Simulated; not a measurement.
# Sr2V (element-swapped structure): how the settings move a single-point run

Question: which choices in the input matter for Sr2V (element-swapped structure)?

Computed with an electronic-structure code (reference: DFT PBE, plane waves, PAW, scalar-relativistic, no spin polarisation, unless a step's input says otherwise).

### Step 1. Starting point

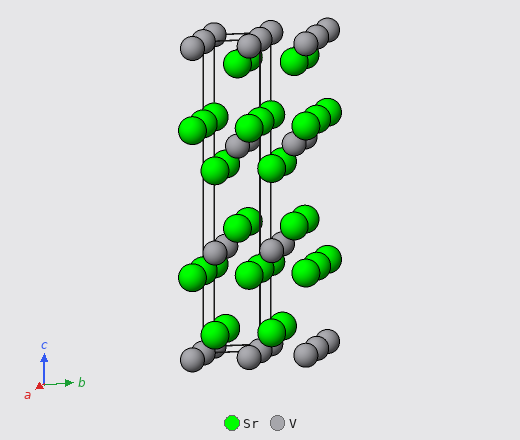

Start, viewed slightly off an axis; strontium green, vanadium grey. 2×2×1 cells are drawn. Atoms on the faces are drawn again on the opposite ones. The cell drawn here is the conventional one.

Coordinates:

```xyz
3
Lattice="1.9490 3.3757 0.0000 -1.9490 3.3757 0.0000 -1.9490 1.1252 6.7652" Properties=species:S:1:pos:R:3 pbc="T T T"
Sr   -1.9490    3.3757    5.3560
Sr    0.0000    4.5009    1.4092
V     0.0000    0.0000    0.0000
```

### Step 2. Reference

Contents of input.yaml:

```yaml
crystal:
  lattice:
    - [1.948952, 3.375684, 0.0]
    - [-1.948952, 3.375684, 0.0]
    - [-1.948952, 1.125224, 6.765199]
  atoms:
    - { symbol: Sr, position: [0.2639, 0.4722, 0.7917] }
    - { symbol: Sr, position: [0.7361, 0.5278, 0.2083] }
    - { symbol: V, position: [0.0, 0.0, 0.0] }
  symmetry: { tolerance: 0.0003 }
kpoints:
  mp_grid: { grid: [6, 6, 6], shift: [0, 0, 0] }
magnetization:
  spin_polarized: false
scf:
  occupations: { method: cold, width: 0.0433 }
hamiltonian:
  pseudopotentials: { kind: paw }
  xc: pbe
basis:
  ecutwfc: 420
output:
  forces: true
  stress: true
  eigenvalues: true
  write_density: true
  write_potential: true
  elf: true
  volumetric_format: npy
```

Started as:

```console
$ dft run input.yaml --threads 1 --pin off --max-ram 2560MiB --backend cpu --events-out ev --progress --plain --runs-dir out
```

What it wrote, cut to the lines that bear on the results:

```text
Warning: crystal.lattice misses the space group found at crystal.symmetry.tolerance 3.0e-4 in a digit that the deck types, which is why this is a warning: making the lattice exact moves one of its numbers by a whole unit of that number's last typed decimal, or more. The operation that it [...]
Warning: RAYON_NUM_THREADS=1 ignored (pool sized by the plan → 1); use --threads N
[...]
Pseudopotentials: kind: paw
Pseudopotential: Sr, paw, valence charge 10, recommended cutoff 420 eV (normal), Sr.paw
Pseudopotential: V, paw, valence charge 13, recommended cutoff 420 eV (normal), V.paw
Functional definition: PBE
[...]
Crystal: 3 atoms, lattice volume = 89.017 Å³
Basis set: ecut = 420 eV, 1757 PW (Γ), exchange–correlation on 54×54×96 points (8 copies of the dense FFT grid, shifted against one another)
Bands: 21, of which v1, the nominal top of the filled ones, is band 17 counted from 1 (16 counted from 0)
Symmetry: 12 space group operations
Space group: R-3m (ITA 166), of the structure as read, at distance tolerance 1.3e-3 Å
k-points: 32 of 216
[...]
SCF iter   1: F=—  HF=-9994.801436 eV  |F-HF|=—  |Δ(HF+E_count)|=         —  Δρ=2.08e-2  dr2=6.59e-1  ethr=1.77e-3  ⟨swp⟩=7.7  Hψ=3886  notcnv=0
[...]
SCF iter   9: F=-9994.758988 eV  HF=-9994.758988 eV  |F-HF|=3.37e-9  |Δ(HF+E_count)|=   2.48e-8  S|Δr|=    0.00e0  Δρ=2.95e-6  dr2=1.68e-8  ethr=3.03e-10  ⟨swp⟩=8.8  Hψ=4848  notcnv=0
[...]
SCF converged after 9 iterations
Stability not checked: this state was not tested for a lower state beside it, because cold or Methfessel-Paxton smearing, or corrected tetrahedra, fill the levels in a way that the test cannot read (fill_not_monotonic; see scf.lower_state_search)
Free energy (F): -9994.758988 eV
[...]
E sigma→0 (E₀):  -9994.758926 eV
Entropy (-TS):   -0.000188 eV (-0.063 meV/atom)
Fermi energy:    8.769507 eV
[...]
--- Forces (eV/Å), atoms counted from 1 ---
  atom   1  Sr     0.00000000     0.00000103    -3.47272333
  atom   2  Sr    -0.00000000    -0.00000103     3.47272333
  atom   3  V     -0.00000000     0.00000000     0.00000000
[...]
--- Stress (GPa, compression-positive) ---
       13.396616      -0.000000      -0.000000
        0.000000      13.396616      -0.000001
       -0.000000      -0.000001      15.715697
  P = ⅓ Tr σ = 14.1696 GPa (141.696 kbar)
--- Band table (eV; the first three rows and the last of 32) ---
  k-point 0: bands = ["-54.8113", "-28.8436", "-28.7858", "-28.7858", "-26.1484", "-26.0212", "-8.6395", "-8.2235", "-8.2235", "-8.0419", "-8.0419", "-8.0205", "5.1209", "7.6196", "7.9839", "7.9839", "8.0223", "8.5092", "8.5092", "9.6580", "11.4032"]
[...]
```

Wall time 4.8 s (1 thread of Arm Neoverse V2, shared host); peak memory 0.43 GiB.

### Step 3. Changed: dispersion d4, xc_grid 4

input.yaml, as its differences from that of step 2:

```diff
@@ -19,4 +19,6 @@
   xc: pbe
+  dispersion: d4
 basis:
   ecutwfc: 420
+  xc_grid: 4
 output:
```

Started as:

```console
$ dft run input.yaml --threads 1 --pin off --max-ram 2560MiB --backend cpu --events-out ev --progress --plain --runs-dir out
```

What it wrote, cut to the lines that bear on the results:

```text
Warning: crystal.lattice misses the space group found at crystal.symmetry.tolerance 3.0e-4 in a digit that the deck types, which is why this is a warning: making the lattice exact moves one of its numbers by a whole unit of that number's last typed decimal, or more. The operation that it [...]
Warning: RAYON_NUM_THREADS=1 ignored (pool sized by the plan → 1); use --threads N
[...]
[... 4 set-up lines as earlier in the session ...]
[...]
Crystal: 3 atoms, lattice volume = 89.017 Å³
Basis set: ecut = 420 eV, 1757 PW (Γ), exchange–correlation on 108×108×192 points (64 copies of the dense FFT grid, shifted against one another)
Bands: 21, of which v1, the nominal top of the filled ones, is band 17 counted from 1 (16 counted from 0)
[... 2 set-up lines as earlier in the session ...]
k-points: 32 of 216
[...]
SCF iter   9: F=-9995.224798 eV  HF=-9995.224798 eV  |F-HF|=2.25e-9  |Δ(HF+E_count)|=   2.40e-8  S|Δr|=    0.00e0  Δρ=2.81e-6  dr2=1.49e-8  ethr=3.03e-10  ⟨swp⟩=8.8  Hψ=4862  notcnv=0
[...]
SCF converged after 9 iterations
Stability not checked: this state was not tested for a lower state beside it, because cold or Methfessel-Paxton smearing, or corrected tetrahedra, fill the levels in a way that the test cannot read (fill_not_monotonic; see scf.lower_state_search)
Free energy (F): -9995.224798 eV
[...]
E sigma→0 (E₀):  -9995.224735 eV
Entropy (-TS):   -0.000187 eV (-0.062 meV/atom)
Fermi energy:    8.769510 eV
[...]
--- Forces (eV/Å), atoms counted from 1 ---
  atom   1  Sr     0.00000000     0.00000103    -3.48065260
  atom   2  Sr    -0.00000000    -0.00000103     3.48065260
  atom   3  V      0.00000000     0.00000000     0.00000000
[...]
--- Stress (GPa, compression-positive) ---
       12.568305      -0.000000      -0.000000
       -0.000000      12.568305      -0.000001
       -0.000000      -0.000001      14.989012
  P = ⅓ Tr σ = 13.3752 GPa (133.752 kbar)
--- Band table (eV; the first three rows and the last of 32) ---
[... band rows left out ...]
[...]
```

It took 5.3 s on 1 thread of Arm Neoverse V2, shared host; peak memory 0.5 GiB.

The energy moves by -155.3 meV/atom, nearly all of it the dispersion term itself (-155.3 meV/atom); that offset belongs to the model and is no gain or loss of stability; the pressure goes from 14.2 to 13.4 GPa.

### Step 4. Variant: mp_grid.grid [3, 3, 3], occupations.width 0.3, accuracy high

input.yaml, as its differences from that of step 2:

```diff
@@ -11,3 +11,3 @@
 kpoints:
-  mp_grid: { grid: [6, 6, 6], shift: [0, 0, 0] }
+  mp_grid: { grid: [3, 3, 3], shift: [0, 0, 0] }
 magnetization:
@@ -15,3 +15,3 @@
 scf:
-  occupations: { method: cold, width: 0.0433 }
+  occupations: { method: cold, width: 0.3 }
 hamiltonian:
@@ -25,5 +25,2 @@
   eigenvalues: true
-  write_density: true
-  write_potential: true
-  elf: true
-  volumetric_format: npy
+accuracy: high
```

Started as:

```console
$ dft run input.yaml --threads 1 --pin off --max-ram 2560MiB --backend cpu --events-out ev --progress --plain --runs-dir out
```

What it wrote, cut to the lines that bear on the results:

```text
Warning: crystal.lattice misses the space group found at crystal.symmetry.tolerance 3.0e-4 in a digit that the deck types, which is why this is a warning: making the lattice exact moves one of its numbers by a whole unit of that number's last typed decimal, or more. The operation that it [...]
Warning: RAYON_NUM_THREADS=1 ignored (pool sized by the plan → 1); use --threads N
[...]
[... 4 set-up lines as earlier in the session ...]
[...]
Crystal: 3 atoms, lattice volume = 89.017 Å³
Basis set: ecut = 420 eV, 1757 PW (Γ), exchange–correlation on 64×64×108 points (8 copies of the dense FFT grid, shifted against one another)
Bands: 21, of which v1, the nominal top of the filled ones, is band 17 counted from 1 (16 counted from 0)
[... 2 set-up lines as earlier in the session ...]
k-points: 6 of 27
[...]
SCF iter  12: F=-9994.682210 eV  HF=-9994.682210 eV  |F-HF|=7.28e-12  |Δ(HF+E_count)|=  2.91e-11  S|Δr|=    0.00e0  Δρ=9.13e-8  dr2=1.43e-11  ethr=1.00e-12  ⟨swp⟩=5.0  Hψ=467  notcnv=0
[...]
SCF converged after 12 iterations
Stability not checked: this state was not tested for a lower state beside it, because cold or Methfessel-Paxton smearing, or corrected tetrahedra, fill the levels in a way that the test cannot read (fill_not_monotonic; see scf.lower_state_search)
Free energy (F): -9994.682210 eV
[...]
E sigma→0 (E₀):  -9994.663446 eV
Entropy (-TS):   -0.056291 eV (-18.764 meV/atom)
Fermi energy:    8.855247 eV
[...]
--- Forces (eV/Å), atoms counted from 1 ---
  atom   1  Sr     0.00000000     0.00000100    -3.39816696
  atom   2  Sr    -0.00000000    -0.00000100     3.39816696
  atom   3  V      0.00000000    -0.00000000     0.00000000
[...]
--- Stress (GPa, compression-positive) ---
       12.615871       0.000000      -0.000000
        0.000000      12.615871      -0.000001
       -0.000000      -0.000001      15.629306
  P = ⅓ Tr σ = 13.6203 GPa (136.203 kbar)
--- Band table (eV; the first three rows and the last of 6) ---
[... band rows left out ...]
[...]
```

Run time: 1.5 s. Hardware: 1 thread of Arm Neoverse V2, shared host; peak memory 0.38 GiB.

Changing the k-point mesh, smearing and accuracy level moves the energy by +31.8 meV/atom (σ→0 values), and the pressure goes from 14.2 to 13.6 GPa and the largest force goes from 3.47 to 3.40 eV/Å. More than one kind of setting changed, and this run alone doesn't tell their shares apart. The variant is not converged in its settings.

### Step 5. Changed: occupations.width 0.01, preconditioner ldos

input.yaml, as its differences from that of step 2:

```diff
@@ -15,3 +15,4 @@
 scf:
-  occupations: { method: cold, width: 0.0433 }
+  occupations: { method: cold, width: 0.01 }
+  mixing: { preconditioner: ldos }
 hamiltonian:
@@ -25,5 +26 @@
   eigenvalues: true
-  write_density: true
-  write_potential: true
-  elf: true
-  volumetric_format: npy
```

Started as:

```console
$ dft run input.yaml --threads 1 --pin off --max-ram 2560MiB --backend cpu --events-out ev --progress --plain --runs-dir out
```

What it wrote, cut to the lines that bear on the results:

```text
Warning: crystal.lattice misses the space group found at crystal.symmetry.tolerance 3.0e-4 in a digit that the deck types, which is why this is a warning: making the lattice exact moves one of its numbers by a whole unit of that number's last typed decimal, or more. The operation that it [...]
Warning: RAYON_NUM_THREADS=1 ignored (pool sized by the plan → 1); use --threads N
[...]
[... 4 set-up lines as earlier in the session ...]
[...]
Crystal: 3 atoms, lattice volume = 89.017 Å³
Basis set: ecut = 420 eV, 1757 PW (Γ), exchange–correlation on 54×54×96 points (8 copies of the dense FFT grid, shifted against one another)
Bands: 21, of which v1, the nominal top of the filled ones, is band 17 counted from 1 (16 counted from 0)
[... 2 set-up lines as earlier in the session ...]
k-points: 32 of 216
[...]
SCF iter   9: F=-9994.759458 eV  HF=-9994.759458 eV  |F-HF|=6.91e-8  |Δ(HF+E_count)|=   2.34e-7  S|Δr|=    0.00e0  Δρ=7.93e-6  dr2=9.96e-8  ethr=3.03e-10  ⟨swp⟩=8.6  Hψ=3663  notcnv=0
[...]
SCF converged after 9 iterations
Stability not checked: this state was not tested for a lower state beside it, because cold or Methfessel-Paxton smearing, or corrected tetrahedra, fill the levels in a way that the test cannot read (fill_not_monotonic; see scf.lower_state_search)
Free energy (F): -9994.759458 eV
[...]
E sigma→0 (E₀):  -9994.759448 eV
Entropy (-TS):   -0.000029 eV (-0.010 meV/atom)
Fermi energy:    8.767986 eV
[...]
--- Forces (eV/Å), atoms counted from 1 ---
  atom   1  Sr     0.00000000     0.00000103    -3.47751013
  atom   2  Sr    -0.00000000    -0.00000103     3.47751013
  atom   3  V      0.00000000    -0.00000000     0.00000000
[...]
--- Stress (GPa, compression-positive) ---
       13.403348       0.000000      -0.000000
        0.000000      13.403348      -0.000001
       -0.000000      -0.000001      15.711882
  P = ⅓ Tr σ = 14.1729 GPa (141.729 kbar)
--- Band table (eV; the first three rows and the last of 32) ---
[... band rows left out ...]
[...]
```

It took 3.7 s on 1 thread of Arm Neoverse V2, shared host; peak memory 0.42 GiB.

Changing the smearing and mixing hardly moves the energy: -0.2 meV/atom.

### Step 6. Changing settings: occupations.width 0.025, hubbard.sites [{species: V, l: d, u_eff: 4.0}], hubbard.double_counting fll, xc_grid 2

input.yaml, as its differences from that of step 2:

```diff
@@ -15,3 +15,3 @@
 scf:
-  occupations: { method: cold, width: 0.0433 }
+  occupations: { method: cold, width: 0.025 }
 hamiltonian:
@@ -19,4 +19,6 @@
   xc: pbe
+  hubbard: { sites: [{ species: V, l: d, u_eff: 4.0 }], double_counting: fll }
 basis:
   ecutwfc: 420
+  xc_grid: 2
 output:
@@ -25,5 +27 @@
   eigenvalues: true
-  write_density: true
-  write_potential: true
-  elf: true
-  volumetric_format: npy
```

Started as:

```console
$ dft run input.yaml --threads 1 --pin off --max-ram 2560MiB --backend cpu --events-out ev --progress --plain --runs-dir out
```

What it wrote, cut to the lines that bear on the results:

```text
Warning: crystal.lattice misses the space group found at crystal.symmetry.tolerance 3.0e-4 in a digit that the deck types, which is why this is a warning: making the lattice exact moves one of its numbers by a whole unit of that number's last typed decimal, or more. The operation that it [...]
Warning: RAYON_NUM_THREADS=1 ignored (pool sized by the plan → 1); use --threads N
Sr: projections on atomic orbitals take those of the free atom [Ar 3d10] 4s2 4p6 5s2, of charge +0.00 (hamiltonian.pseudopotentials.projection_atoms); the dataset's partial waves leave at most 2.8e-6 of an orbital's norm unspanned inside its sphere
V: projections on atomic orbitals take those of the free atom [Ne] 3s2 3p6 3d3 4s2, of charge +0.00 (hamiltonian.pseudopotentials.projection_atoms); the dataset's partial waves leave at most 5.8e-7 of an orbital's norm unspanned inside its sphere
[...]
[... 2 set-up lines as earlier in the session ...]
[...]
SCF iter  14: F=-9991.868841 eV  HF=-9991.868841 eV  |F-HF|=1.64e-9  |Δ(HF+E_count)|=   1.45e-8  S|Δr|=    0.00e0  Δρ=2.84e-6  dr2=1.32e-8  ethr=3.03e-10  ⟨swp⟩=8.3  Hψ=3256  notcnv=0
[...]
SCF converged after 14 iterations
Stability not checked: this state was not tested for a lower state beside it, because cold or Methfessel-Paxton smearing, or corrected tetrahedra, fill the levels in a way that the test cannot read (fill_not_monotonic; see scf.lower_state_search)
Free energy (F): -9991.868841 eV
[...]
E sigma→0 (E₀):  -9991.868608 eV
Entropy (-TS):   -0.000700 eV (-0.233 meV/atom)
Fermi energy:    8.885264 eV
[...]
--- Forces (eV/Å), atoms counted from 1 ---
  atom   1  Sr     0.00000000     0.00000078    -2.62769396
  atom   2  Sr    -0.00000000    -0.00000078     2.62769396
  atom   3  V     -0.00000000     0.00000000     0.00000000
[...]
--- Stress (GPa, compression-positive) ---
       16.468262       0.000000      -0.000000
        0.000000      16.468262       0.000001
       -0.000000       0.000001      11.719756
  P = ⅓ Tr σ = 14.8854 GPa (148.854 kbar)
--- Band table (eV; the first three rows and the last of 32) ---
[... band rows left out ...]
[...]
Occupation matrices written to <dir>
```

Run time: 6.4 s. Hardware: 1 thread of Arm Neoverse V2, shared host; peak memory 0.44 GiB.

Changing the smearing and Hubbard U moves the energy by +963.4 meV/atom (σ→0 values), and the pressure goes from 14.2 to 14.9 GPa and the largest force goes from 3.47 to 2.63 eV/Å. The U term adds an energy of its own, so the shift says nothing about which run is better.

### Step 7. Comparison

```tsv
run	ending	energy change	pressure (GPa)	gap (eV)	force (eV/Å)	cycles	time
reference	converged	0	14.2	0.00	3.47	9	4.8 s
1: dispersion d4, xc_grid 4	converged	-155.3 meV/atom (offset of the dispersion model)	13.4	0.00	3.48	9	5.3 s
2: mp_grid.grid [3, 3, 3], occupations.width 0.3, accuracy high	converged	+31.8 meV/atom (σ→0)	13.6	0.00	3.40	12	1.5 s
3: occupations.width 0.01, preconditioner ldos	converged	-0.2 meV/atom (σ→0)	14.2	0.00	3.48	9	3.7 s
4: occupations.width 0.025, hubbard.sites [{species: V, l: d, u_eff: 4.0}], hubbard.double_counting fll, xc_grid 2	converged	+963.4 meV/atom (σ→0) (U changed: no physical gain or loss)	14.9	0.00	2.63	14	6.4 s
```

Times don't compare one to one where runs were asked for different outputs or read a saved state (see the inputs); cycles may leave out searches for a lower state.

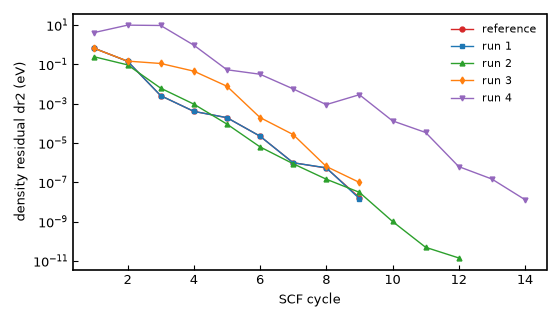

Residual by cycle in the longest SCF loop of each run; runs are numbered as in the table.

Of the converged runs whose energies compare with the reference's, «mp_grid.grid [3, 3, 3], occupations.width 0.3, accuracy high» moves the energy most (+31.8 meV/atom). A changed U is a change of model: its shifts are not errors of convergence. The structure is not at rest: the sound run finds 14 GPa, so these are no properties of the relaxed crystal. 

Caveats on the reference run: it has no spin polarisation, so a magnetic state may lie lower; its mesh is coarse for a cell with so small a gap or none; the structure is made up and not relaxed.
